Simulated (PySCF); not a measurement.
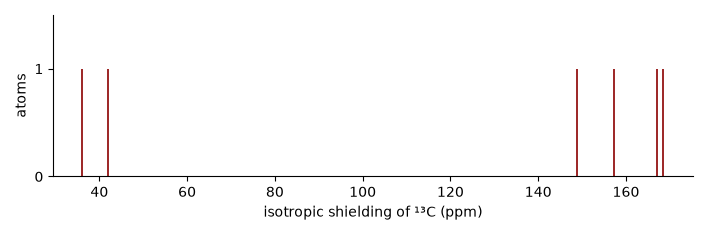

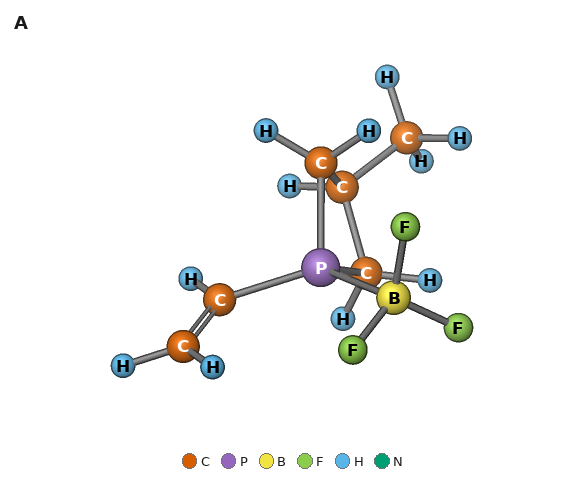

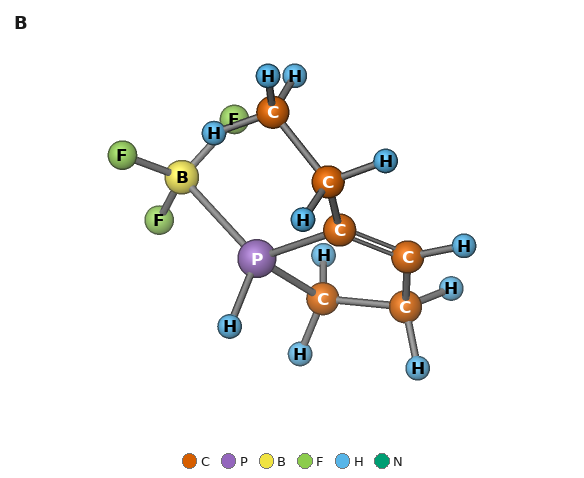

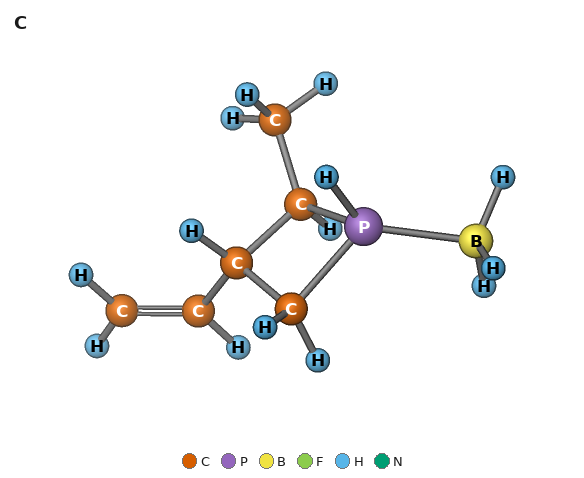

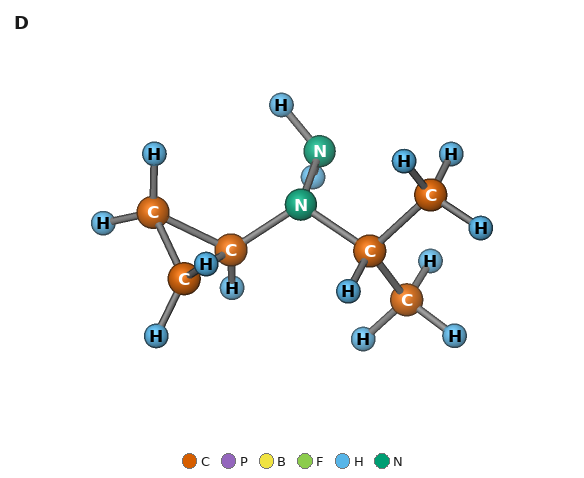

The sticks are computed shieldings of one of the molecules, for one fixed geometry (GFN2-xTB) with near-equal lines merged to their mean. Low shielding means a high chemical shift. Method: GIAO PBE0/pcSseg-1 NMR shielding, non-relativistic, gas phase (PySCF 2.14.0).

Which molecule gives this pattern?

Answer. B, `CCC1=CCC[P@@H+]1[B-](F)(F)F`. Its 6 C atoms give lines at 36.1, 41.9, 148.9, 157.2, 167.0, 168.5 ppm.

The geometry is semi-empirical. Around B, P such bond lengths and angles can be off by a tenth of an ångström or more and by several degrees, and values that hang on the shape move with them.

Timing: 4 timed runs behind this (PBE0/pcSseg-1 NMR shielding; inputs of 22 atoms) took 91 s to 2.8 min of wall time each, on one thread (processor not recorded).
